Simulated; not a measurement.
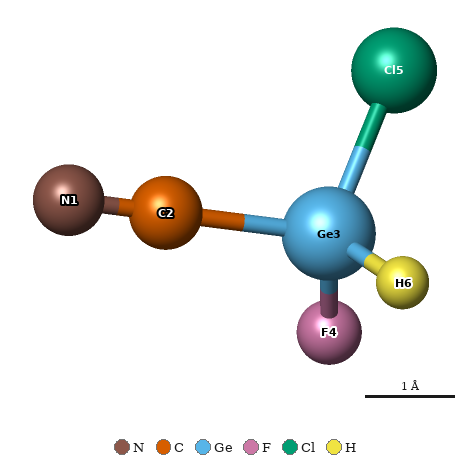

Fig. 1: The structure as given in the input (ball-and-stick view, seen at a tilt; atoms are numbered from 1 in the order of the input). Sticks mark near contacts. Bond lengths as drawn: Cl–Ge 2.11 Å, C–Ge 1.91 Å, C–N 1.15 Å, F–Ge 1.72 Å and Ge–H 1.52 Å.

**CHClFGeN: geometry relaxation**

- system: CHClFGeN
- method: HF/6-31G*, RHF

The geometry comes from this level: PBE0-D4/def2-TZVP. Figures and captions count atoms from 1; the log counts them from 0 in places.

The input
```yaml
crystal:
  periodic: [false, false, false]
  atoms:
    - symbol: N
      position_ang: [-1.036900, -2.307000, 0.030700]
    - symbol: C
      position_ang: [-0.544000, -1.267300, 0.040100]
    - symbol: Ge
      position_ang: [0.237100, 0.477900, 0.107700]
    - symbol: F
      position_ang: [1.896000, 0.253800, -0.276600]
    - symbol: Cl
      position_ang: [-0.627600, 1.648100, -1.423900]
    - symbol: H
      position_ang: [0.117300, 1.130400, 1.475800]
basis:
  gaussian:
    orbitals: "6-31G*"
hamiltonian:
  xc: hf
relax:
  f_tol: 0.002
output:
  orbitals: {seedname: orbitals}
```

Machine: 1 thread of Arm Neoverse V2, 24 GiB of memory available, shared host.

Launched with:
```bash
dft run in.yaml --threads 1 --pin off --max-ram 3480MiB --events-out events.jsonl --progress --plain --runs-dir runs
```

Log
```
The last accepted step is kept in runs//last_step.txt (removed where the run ends without a failure and the disk answers)
Functional definition: HF
  name "HF"
  exchange = exact_x
  correlation = 0
1027 factors; integrals over basis functions are off by at most 2.8e-4 eV
mean field evaluation 1: about -74200.8338 eV, gradient 4.0e1 eV
mean field evaluation 2: about -74200.9108 eV, gradient 4.0e1 eV
mean field evaluation 4: about -74204.5999 eV, gradient 3.8e0 eV
mean field evaluation 8: about -74204.6589 eV, gradient 4.2e-1 eV
mean field -74204.65958352 eV, -2726.9709419696 hartree, gradient 1.9e-5 eV, S^2 0.000000; 0 other end points of the search recorded, 0 dependent functions left out
the calculation of the forces begins
reference -74204.65958352 eV, -2726.9709419696 hartree; 36, 36 occupied and 65, 65 virtual orbitals, 1027 factors
relax step   1: F+E_penalty+E_count = -74204.65958352 eV  Δ(F+E_penalty+E_count) = +0.000e0 eV  max|allowed force component| = 1.919e0 eV/Å  Δτ_max = 0.0000 Å  (40 SCF iters, accepted)
these checks for a lower state are left out or cut short: starts, cluster_reference, orbital_swaps, neighbouring_geometries, increment
1027 factors; integrals over basis functions are off by at most 2.8e-4 eV
mean field evaluation 16: about -74204.6801 eV, gradient 5.9e-1 eV
mean field -74204.68091447 eV, -2726.9717258674 hartree, gradient 4.5e-5 eV, S^2 0.000000; 0 other end points of the search recorded, 0 dependent functions left out
the calculation of the forces begins
reference -74204.68091447 eV, -2726.9717258674 hartree; 36, 36 occupied and 65, 65 virtual orbitals, 1027 factors
relax step   2: F+E_penalty+E_count = -74204.68091447 eV  Δ(F+E_penalty+E_count) = -2.133e-2 eV  max|allowed force component| = 4.583e-1 eV/Å  Δτ_max = 0.0168 Å  (38 SCF iters, accepted)
these checks for a lower state are left out or cut short: starts, cluster_reference, orbital_swaps, neighbouring_geometries, increment
1027 factors; integrals over basis functions are off by at most 2.9e-4 eV
mean field -74204.68327210 eV, -2726.9718125089 hartree, gradient 3.1e-5 eV, S^2 0.000000; 0 other end points of the search recorded, 0 dependent functions left out
the calculation of the forces begins
reference -74204.68327210 eV, -2726.9718125089 hartree; 36, 36 occupied and 65, 65 virtual orbitals, 1027 factors
relax step   3: F+E_penalty+E_count = -74204.68327210 eV  Δ(F+E_penalty+E_count) = -2.358e-3 eV  max|allowed force component| = 6.029e-2 eV/Å  Δτ_max = 0.0057 Å  (31 SCF iters, accepted)
these checks for a lower state are left out or cut short: starts, cluster_reference, orbital_swaps, neighbouring_geometries, increment
1027 factors; integrals over basis functions are off by at most 2.9e-4 eV
mean field evaluation 32: about -74204.6833 eV, gradient 1.7e-5 eV
mean field -74204.68332963 eV, -2726.9718146230 hartree, gradient 1.7e-5 eV, S^2 0.000000; 0 other end points of the search recorded, 0 dependent functions left out
the calculation of the forces begins
reference -74204.68332963 eV, -2726.9718146230 hartree; 36, 36 occupied and 65, 65 virtual orbitals, 1027 factors
relax step   4: F+E_penalty+E_count = -74204.68332963 eV  Δ(F+E_penalty+E_count) = -5.753e-5 eV  max|allowed force component| = 1.183e-2 eV/Å  Δτ_max = 0.0023 Å  (31 SCF iters, accepted)
these checks for a lower state are left out or cut short: starts, cluster_reference, orbital_swaps, neighbouring_geometries, increment
1027 factors; integrals over basis functions are off by at most 2.9e-4 eV
mean field -74204.68333663 eV, -2726.9718148801 hartree, gradient 7.3e-5 eV, S^2 0.000000; 0 other end points of the search recorded, 0 dependent functions left out
the calculation of the forces begins
reference -74204.68333663 eV, -2726.9718148801 hartree; 36, 36 occupied and 65, 65 virtual orbitals, 1027 factors
relax step   5: F+E_penalty+E_count = -74204.68333663 eV  Δ(F+E_penalty+E_count) = -6.998e-6 eV  max|allowed force component| = 3.409e-3 eV/Å  Δτ_max = 0.0010 Å  (24 SCF iters, accepted)
these checks for a lower state are left out or cut short: starts, cluster_reference, orbital_swaps, neighbouring_geometries, increment
1027 factors; integrals over basis functions are off by at most 2.9e-4 eV
mean field -74204.68333946 eV, -2726.9718149842 hartree, gradient 1.3e-5 eV, S^2 0.000000; 0 other end points of the search recorded, 0 dependent functions left out
the calculation of the forces begins
reference -74204.68333946 eV, -2726.9718149842 hartree; 36, 36 occupied and 65, 65 virtual orbitals, 1027 factors
relax step   6: F+E_penalty+E_count = -74204.68333946 eV  Δ(F+E_penalty+E_count) = -2.832e-6 eV  max|allowed force component| = 1.968e-3 eV/Å  Δτ_max = 0.0008 Å  (28 SCF iters, accepted)
```

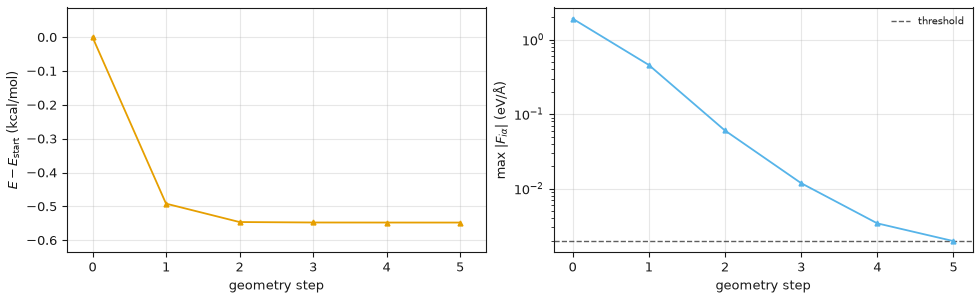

Fig. 2: Progress of the relaxation, step by step (the first geometry is step 0 here and step 1 in the log).

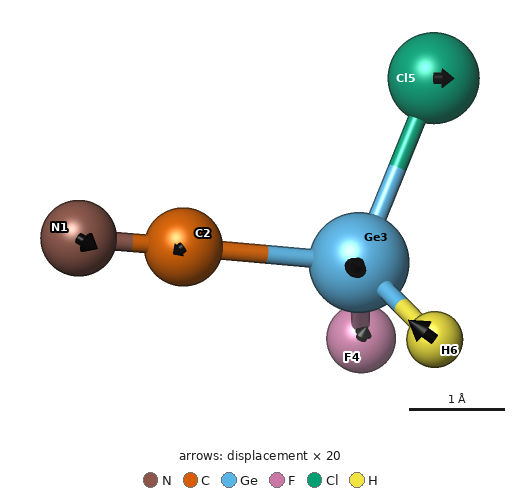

Fig. 3: The starting structure with the displacements as black arrows, magnified 20 times (ball-and-stick view, seen at a tilt). The two geometries are laid on each other by the best rigid fit. Over 5 geometry steps the energy falls by 0.55 kcal/mol. Largest force component: 1.9 eV/Å at the start, 0.002 eV/Å at the end. The atom that moves furthest after the best rigid fit is H6 (0.018 Å). By element the largest moves are H 0.018 Å, Ge 0.014 Å, N 0.013 Å, Cl 0.011 Å, F 0.008 Å, C 0.007 Å. Distances before and after: Ge3–F4 1.718 → 1.697 Å, N1–C2 1.151 → 1.137 Å, Ge3–Cl5 2.113 → 2.124 Å, Ge3–H6 1.520 → 1.515 Å. (Atoms are counted from 1 in the order of the input.)

```
1027 factors; integrals over basis functions are off by at most 2.9e-4 eV
mean field -74204.68333946 eV, -2726.9718149842 hartree, gradient 1.3e-5 eV, S^2 0.000000; 1 other end points of the search recorded, 0 dependent functions left out
the calculation of the forces begins
reference -74204.68333946 eV, -2726.9718149842 hartree; 36, 36 occupied and 65, 65 virtual orbitals, 1027 factors
Total energy: -74204.68333946 eV, -2726.9718149842 hartree
Atom 0 at    -1.035544    -2.298004     0.039797 Å, force     0.000006    -0.001106     0.000856 eV/Å
Atom 1 at    -0.543365    -1.273512     0.043063 Å, force    -0.000281    -0.000026    -0.001040 eV/Å
Atom 2 at     0.249644     0.471259     0.104855 Å, force    -0.000554    -0.000061    -0.001899 eV/Å
Atom 3 at     1.889247     0.258380    -0.278251 Å, force     0.000365    -0.000072     0.000156 eV/Å
Atom 4 at    -0.624792     1.658825    -1.423012 Å, force     0.000268     0.000413    -0.000042 eV/Å
Atom 5 at     0.106709     1.118952     1.467348 Å, force     0.000196     0.000852     0.001968 eV/Å
Dipole moment:     0.024145     0.501013     0.389377 e Å
```

Trajectory as extended XYZ (Å, eV, eV/Å), 6 frames, from step=1 to step=6
```
6
Properties=species:S:1:pos:R:3:forces:R:3 step=1 energy=-74204.65958
N    -1.0369   -2.3070    0.0307    0.8729   1.8410   0.0162
C    -0.5440   -1.2673    0.0401   -0.9277  -1.9193   0.0153
Ge    0.2371    0.4779    0.1077    0.7941  -0.0984   0.0539
F     1.8960    0.2538   -0.2766   -0.6257   0.0984   0.1366
Cl   -0.6276    1.6481   -1.4239   -0.0794   0.1267  -0.1211
H     0.1173    1.1304    1.4758   -0.0341  -0.0484  -0.1009
6
Properties=species:S:1:pos:R:3:forces:R:3 step=2 energy=-74204.68091
N    -1.0335   -2.2971    0.0390   -0.2171  -0.4583   0.0032
C    -0.5443   -1.2749    0.0445    0.2065   0.4555  -0.0140
Ge    0.2441    0.4710    0.1038    0.3329  -0.0312  -0.0330
F     1.8935    0.2562   -0.2771   -0.3034   0.0373   0.0567
Cl   -0.6260    1.6608   -1.4229   -0.0065  -0.0016  -0.0111
H     0.1080    1.1199    1.4665   -0.0124  -0.0016  -0.0019
6
Properties=species:S:1:pos:R:3:forces:R:3 step=3 energy=-74204.68327
N    -1.0349   -2.2979    0.0378   -0.0147  -0.0344   0.0031
C    -0.5432   -1.2735    0.0438    0.0043   0.0242  -0.0008
Ge    0.2479    0.4714    0.1061    0.0603  -0.0007  -0.0123
F     1.8883    0.2578   -0.2787   -0.0352   0.0046   0.0122
Cl   -0.6243    1.6576   -1.4233   -0.0090   0.0073  -0.0043
H     0.1081    1.1206    1.4681   -0.0057  -0.0009   0.0022
6
Properties=species:S:1:pos:R:3:forces:R:3 step=4 energy=-74204.68333
N    -1.0354   -2.2980    0.0391    0.0050   0.0083   0.0035
C    -0.5431   -1.2734    0.0437   -0.0080  -0.0118  -0.0075
Ge    0.2496    0.4714    0.1045   -0.0001   0.0022   0.0074
F     1.8893    0.2577   -0.2775    0.0010   0.0017  -0.0043
Cl   -0.6255    1.6590   -1.4230    0.0030  -0.0021   0.0003
H     0.1071    1.1192    1.4670   -0.0008   0.0018   0.0007
6
Properties=species:S:1:pos:R:3:forces:R:3 step=5 energy=-74204.68334
N    -1.0356   -2.2981    0.0390    0.0013   0.0013   0.0025
C    -0.5434   -1.2736    0.0436   -0.0011  -0.0013  -0.0034
Ge    0.2497    0.4712    0.1051   -0.0027   0.0017   0.0009
F     1.8892    0.2583   -0.2783    0.0021  -0.0008   0.0001
Cl   -0.6249    1.6585   -1.4229   -0.0001   0.0002  -0.0005
H     0.1069    1.1196    1.4673    0.0005  -0.0011   0.0004
6
Properties=species:S:1:pos:R:3:forces:R:3 step=6 energy=-74204.68334
N    -1.0355   -2.2980    0.0398    0.0000  -0.0011   0.0009
C    -0.5434   -1.2735    0.0431   -0.0003   0.0000  -0.0010
Ge    0.2496    0.4713    0.1049   -0.0006  -0.0001  -0.0019
F     1.8892    0.2584   -0.2783    0.0004  -0.0001   0.0002
Cl   -0.6248    1.6588   -1.4230    0.0003   0.0004   0.0000
H     0.1067    1.1190    1.4673    0.0002   0.0009   0.0020
```

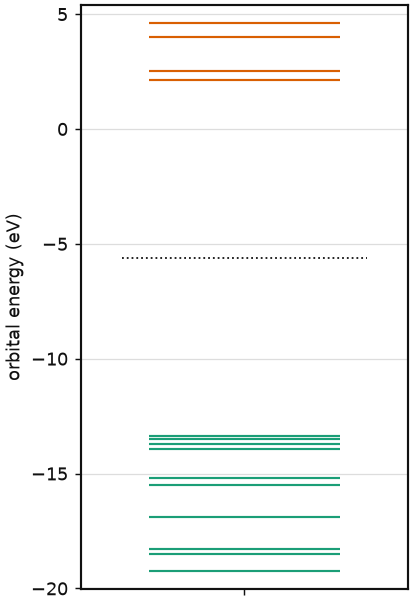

Fig. 4: Orbital energies near the frontier; the dotted line parts filled from empty levels, and levels within 0.02 eV of each other stand side by side. Highest filled −13.38 eV, lowest empty 2.15 eV, 15.53 eV apart.

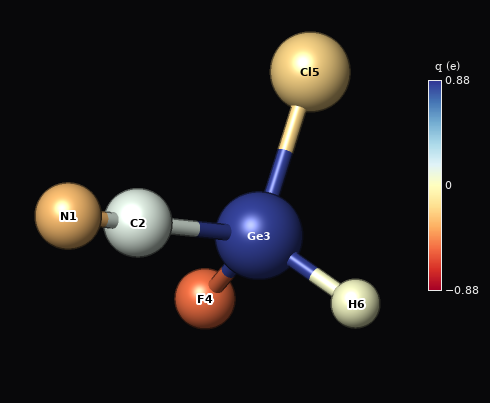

Fig. 5: Mulliken charges, as the colour of each atom (ball-and-stick view, seen at a tilt; atoms are numbered from 1 in the order of the input; Mulliken charges depend strongly on the basis). By element: N −0.29, C +0.13, Ge +0.84, F −0.51, Cl −0.20 and H +0.03 e.

Key numbers

| quantity | value |
| --- | --- |
| outcome | converged |
| total energy | −2726.971815 hartree |
| basis functions | 101 |
| largest force | 0.002 eV/Å |
| SCF solution under orbital rotations | stable |
| HOMO | −13.38 eV |
| LUMO | 2.15 eV |
| dipole moment | 3.05 D |
| wall time | 21 s |
| peak memory | 0.22 GiB |
